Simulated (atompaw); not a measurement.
# Promethium: generating and testing a PAW (atompaw) potential

Task: generate the file, and judge it by its logarithmic derivatives, its ghosts and its cutoff.

Method: atompaw 4.2.0.5, PBEsol, scalar-relativistic.

### Step 1. The atom and the settings

Typed settings, in words:

```
element                 : promethium (Pm, Z = 61)
type                    : PAW
frozen core             : [Kr] 4d10
valence charge          : 15
reference configuration : 4f5 5s2 5p6 5d0 6s1 6p1
partial waves           : 5s (bound): rc 2.50 bohr; 6s (bound): rc 3.00 bohr; 5p (bound): rc 2.60 bohr; 6p (bound): rc 2.70 bohr; 5d (bound, empty): rc 3.00 bohr; 5d channel at 3.2 Ry: rc 3.00 bohr; 4f (bound): rc 1.35 bohr; 4f channel at 1.45 Ry: rc 1.35 bohr
local potential         : bessel scheme, radius 2.05 bohr
core correction         : smooth core density matched at 1.90 bohr
augmentation charge     : sinc compensation charge, radius 2.75 bohr; PAW radius 3.00 bohr; waves and projectors: modrrkj vanderbiltortho
```

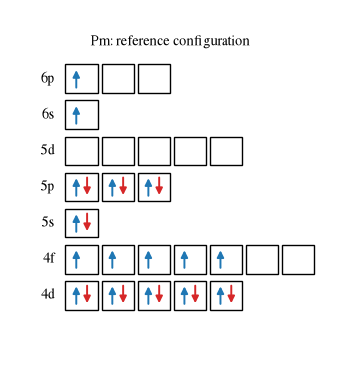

The outer shells as boxes. The arrows follow Hund's rule for the drawing; the calculation itself is spin-unpolarised.

### Step 2. The generation run

Input file Pm.input:

```
Pm 61
GGA-PBESOL scalarrelativistic loggrid 2001 logderivrange -5 5 251
6 6 5 4 0 0
6 0 1
6 1 1
5 2 0
4 3 5
0 0 0
c
c
c
c
v
v
c
c
c
v
v
c
c
v
v
3
3.00 2.75 2.05 1.90
n
n
y
3.2
n
y
1.45
n
modrrkj vanderbiltortho sinc
bessel
2.50
3.00
2.60
2.70
3.00
3.00
1.35
1.35
PWSCFOUT
UPFDX 0.0125d0 UPFXMIN -7.d0 UPFZMESH 61.d0
END
```

Run with:

```
atompaw < Pm.input > Pm.log
```

What the program wrote to the file Pm (summary file):

```text
 Completed calculations for Pm (AE)

 Exchange-correlation type: GGA, Perdew-Burke-Ernzerhof modified (PBEsol)

 Radial integration grid is logarithmic 
 r0 =   1.1058793E-04 h =   6.7458638E-03   n =      2001 rmax =   8.0000000E+01

 Scalar relativistic calculation

 AEatom converged in  37 iterations
   nz     =  61.00
   delta  =       2.201540447201E-14

 All Electron Orbital energies:         
  n  l      occupancy      energy
  1  0      2.0000000E+00 -3.3078896E+03
  2  0      2.0000000E+00 -5.3791806E+02
  3  0      2.0000000E+00 -1.1735440E+02
  4  0      2.0000000E+00 -2.3388334E+01
  5  0      2.0000000E+00 -3.1742282E+00
  6  0      1.0000000E+00 -3.1152287E-01
  2  1      6.0000000E+00 -4.8043566E+02
  3  1      6.0000000E+00 -9.9308056E+01
  4  1      6.0000000E+00 -1.7466190E+01
  5  1      6.0000000E+00 -1.7606495E+00
  6  1      1.0000000E+00 -1.3094262E-01
  3  2      1.0000000E+01 -7.4564953E+01
  4  2      1.0000000E+01 -9.1048963E+00
  5  2      0.0000000E+00 -2.0255319E-01
  4  3      5.0000000E+00 -2.5166832E-01

 Total energy
   Total                    :   -20033.76259624456725

 ---
 Completed calculations for Pm (SC)

 Exchange-correlation type: GGA, Perdew-Burke-Ernzerhof modified (PBEsol)

 Radial integration grid is logarithmic 
 r0 =   1.1058793E-04 h =   6.7458638E-03   n =      2001 rmax =   8.0000000E+01

 Scalar relativistic calculation

 SCatom converged in   9 iterations
   nz     =  61.00
   delta  =       2.464857224516E-14

 Valence Electron Orbital energies:         
  n  l      occupancy      energy
   5  0      2.0000000E+00 -3.1742282E+00
   6  0      1.0000000E+00 -3.1152288E-01
   5  1      6.0000000E+00 -1.7606495E+00
   6  1      1.0000000E+00 -1.3094262E-01
   5  2      0.0000000E+00 -2.0255319E-01
   4  3      5.0000000E+00 -2.5166832E-01

 Total energy
   Total                    :   -20033.76259624704107
   Valence                  :     -561.49399071193852

 PAW parameters: 
       lmax =            3
         rc =    3.0147036244253580     
        irc =         1515
   rc_shape =    2.7615771102315416     
    rc_vloc =    2.0523184129486016     
    rc_core =    1.9055323814051850     
   Vloc: truncated form - Vps(r)=A.sin(qr)/r for r<rc
   Projector type: modified RKKJ projectors + Vanderbilt ortho.
   Sinc^2 compensation charge shape zeroed at   2.7616E+00

 Number of basis functions     8
 No.   n  nodes  l      Energy         Cp coeff         Occ
  1    5    4    0   -0.3174228E+01  0.4333019E+01  0.2000000E+01
  2    6    5    0   -0.3115229E+00 -0.9480965E+01  0.1000000E+01
  3    5    3    1   -0.1760649E+01  0.2620110E+02  0.6000000E+01
  4    6    4    1   -0.1309426E+00  0.1085228E+04  0.1000000E+01
  5    5    2    2   -0.2025532E+00  0.1550529E+03  0.0000000E+00
  6  999    3    2    0.3200000E+01  0.3867644E+02  0.0000000E+00
  7    4    0    3   -0.2516683E+00  0.1634699E+01  0.5000000E+01
  8  999    1    3    0.1450000E+01  0.2632258E-02  0.0000000E+00

 Eigenvalues of overlap operator (in the basis of projectors):
    1        3.68430234E-02
    2        8.73249006E-01
    3        1.07295364E+00
    4        2.50086627E+00
    5        6.72367634E+00
    6        2.53746942E+01
    7        3.77417456E+02
    8        1.31832956E+06

 Orbital leakage outside PAW augmentation regions
   orb  is_core?  %out_of_sphere
   1 0    T           0.00
   2 0    T           0.00
   3 0    T           0.00
   4 0    T           0.00
   5 0    F           0.59
   6 0    F          81.30
   2 1    T           0.00
   3 1    T           0.00
   4 1    T           0.00
   5 1    F           3.05
   6 1    F          94.68
   3 2    T           0.00
   4 2    T           0.00
   5 2    F          43.91
   4 3    F           1.94

 Summary of PAW energies
   Total valence energy     :   -561.49233798351941
   Smooth energy            :     33.19136643751044
   One center               :   -594.68370442102980
   Smooth kinetic           :     42.33293518772206
   Vloc energy              :     -1.99056678684171
   Smooth exch-corr         :    -10.48559311084322
   One-center xc            :   -439.46272030796757
```

It took 15 s on 1 thread of Intel Xeon Platinum 8488C, shared host.

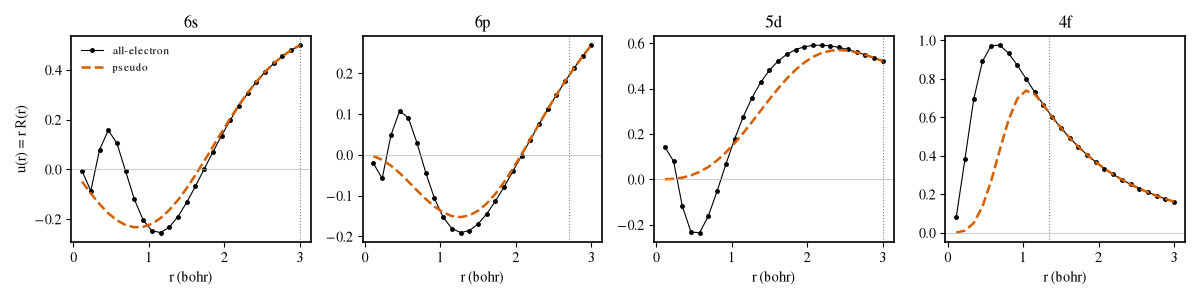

All-electron and pseudo partial waves (6s, 6p, 5d, 4f), with the matching radii dotted. The curves join 26 sampled radii, too few to resolve the innermost nodes.

### Step 3. Logarithmic derivatives

Taken from the files of the generation run. The phase is arctan(r·u′/u) with u = r·R, unwrapped, with energies in Ry. A pole is an energy at which the radial function vanishes at the test radius. The pseudo phase is shifted by a multiple of π to meet the all-electron one at the reference energy. Levels narrower than the energy grid can be missing from the poles. The last column is the largest difference on the grid between −1 and +1 Ry.

| channel | radius (bohr) | reference (Ry) | poles AE | poles PS | window around the reference with phases within 0.05 rad (Ry) | largest difference near zero (rad) |
| --- | --- | --- | --- | --- | --- | --- |
| s | 3.02 | -0.31 | -3.12, 2.45 | -3.12, 2.35 | below 3.7 | 0.004 |
| p | 3.02 | -0.13 | -1.59, 3.69 | -1.59, 3.30 | below 3.7 | 0.016 |
| d | 3.02 | -0.20 | 0.58 | -0.14, 0.84 | -0.3 to -0.2 | 3.075 |
| f | 3.02 | -0.25 | -0.20, 3.21 | -0.14 | not even at the reference energy | 0.369 |

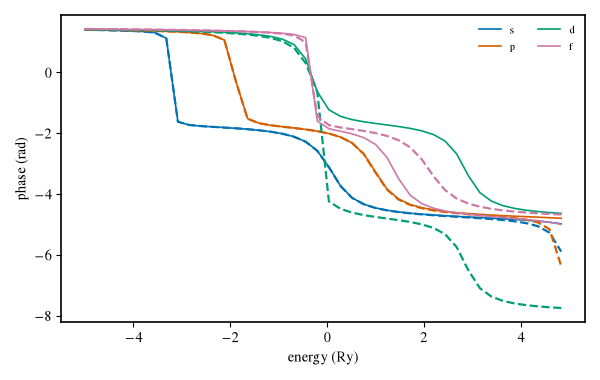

Phases by channel: all-electron solid, pseudo dashed.

### Step 4. Cutoff and ghost test in a Bessel basis

A separate test, outside the generator: the pseudo-atom's Hamiltonian at the reference potential is diagonalised in spherical Bessel functions j_l(qr) that vanish at 20 bohr, with q² up to the cutoff.

All-electron valence levels (Ry): 5s -3.1742, 6s -0.3115, 5p -1.7606, 6p -0.1309, 5d -0.2026, 4f -0.2517. The lowest levels of each channel (Ry) by cutoff; the last column sums, over occupied levels, occupation times the distance from the level at 400 Ry. A positive value at high cutoff is not a bound level.

```tsv
cutoff (Ry)	s #1	s #2	p #1	p #2	d #1	f #1	Σ f·Δε (mRy)
8	-3.1732	-0.3114	-1.7536	-0.1292	-0.2014	0.0719	1663.9
15	-3.1741	-0.3115	-1.7603	-0.1309	-0.2024	0.0718	1620.2
25	-3.1742	-0.3115	-1.7606	-0.1309	-0.2025	0.0717	1617.4
40	-3.1742	-0.3115	-1.7606	-0.1309	-0.2026	-0.0269	1124.0
60	-3.1742	-0.3115	-1.7607	-0.1309	-0.2026	-0.2444	36.6
90	-3.1742	-0.3115	-1.7607	-0.1309	-0.2026	-0.2500	8.2
120	-3.1742	-0.3115	-1.7607	-0.1309	-0.2026	-0.2514	1.3
140	-3.1742	-0.3115	-1.7607	-0.1309	-0.2026	-0.2515	1.0
180	-3.1742	-0.3115	-1.7607	-0.1309	-0.2026	-0.2516	0.2
400	-3.1742	-0.3115	-1.7607	-0.1309	-0.2026	-0.2517	0.0
```

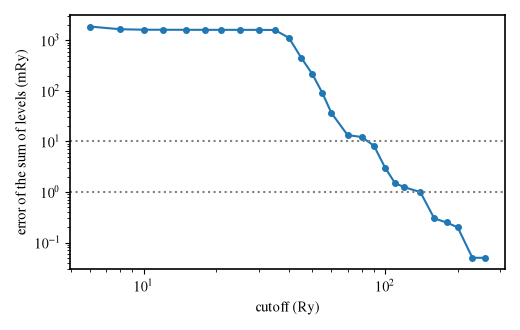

Occupation-weighted error of the valence levels against the cutoff; the dotted lines mark 10 and 1 mRy.

The sum stays within 10 mRy from 90 Ry and within 1 mRy from 140 Ry. The sum leaves out empty levels, which can need more. Ghost test: no level below the all-electron spectrum of its channel (s, p, d, f tested).

### Step 5. What came out

| quantity | value |
| --- | --- |
| cutoffs for 10 and 1 mRy, occupied levels | 90 Ry and 140 Ry |
| bound ghosts | none below the valence levels; a pole at negative energy in d is suspect |
| largest phase difference near zero energy, channels read | 3.075 rad |
| lowest eigenvalue of the overlap (Bessel basis) | 0.836 (s) |
| share of valence orbitals outside the PAW sphere | 5s 1 %, 6s 81 %, 5p 3 %, 6p 95 %, 5d 44 %, 4f 2 % |
| UPF file | written |

In words: The potential is hard: the looser tolerance needs 90 Ry. The slowest occupied level is 4f: taken alone it needs 100 Ry to come within 1 mRy, against 12 Ry for 5p. The ghost test, which looks below the valence levels, finds nothing, but the pseudo curve has an extra pole at negative energy (d at -0.14 Ry): a spurious bound state among the atom's levels is likely, and the file can't be cleared. Of the channels read, d scatters worst near zero energy, by up to 3.07 rad. A step near π is an extra or missing state, not a misfit of shape. The pseudo curves have a pole with no partner nearby in the atom's: d at -0.14 Ry. These are tests on the free atom; a crystal test is still owed.
